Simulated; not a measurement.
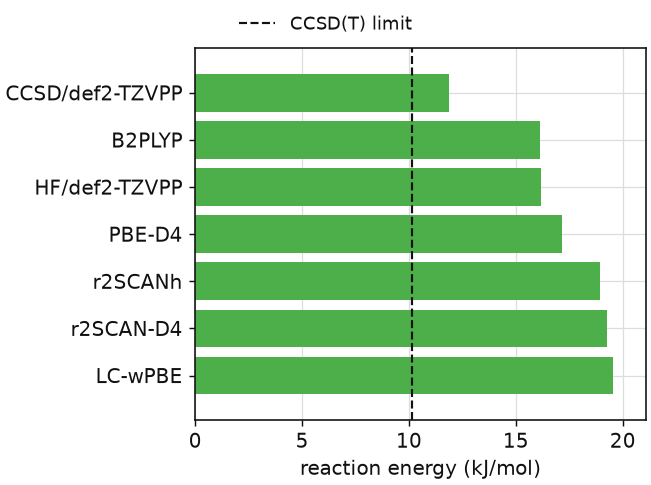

Electronic reaction energy of C₂H₇BO (BCOC) + SnNH₅ ([NH2][SnH3]) → BSnNH₆ ([BH2][SnH2][NH2]) + C₂H₆O (COC) (SMILES in brackets) at several levels (functionals in def2-TZVPP unless a basis is named), isolated molecules at PBE0-D4 triple-zeta geometries, minima by their frequencies, no zero-point or thermal terms. The line is frozen-core CCSD(T) at the basis limit (MP2 extrapolated from triple and quadruple zeta, plus CCSD(T) less MP2 in a smaller set). B2PLYP holds a correlation term that converges slowly with the basis, so part of the distance to the limit is basis error. No dispersion term is added to B2PLYP, r2SCANh and LC-wPBE. The distance of CCSD/def2-TZVPP to the limit includes basis error. Core potentials past Kr.

### What range do the values span, the line included?

From 10.1 kJ/mol (CCSD(T) limit) to 19.5 kJ/mol (LC-wPBE).

### Give the values.

| level | kJ/mol | less CCSD(T) limit |
| --- | --- | --- |
| CCSD/def2-TZVPP | 11.9 | 1.8 |
| B2PLYP | 16.1 | 6.0 |
| HF/def2-TZVPP | 16.2 | 6.1 |
| PBE-D4 | 17.2 | 7.0 |
| r2SCANh | 18.9 | 8.8 |
| r2SCAN-D4 | 19.3 | 9.1 |
| LC-wPBE | 19.5 | 9.4 |
| CCSD(T) limit | 10.1 | 0.0 |

Note: outer-core shells are correlated without core-valence functions, which makes the correlated values less sure; spin-orbit coupling is left out, and with Sn it can shift these values; one conformer of each flexible molecule.
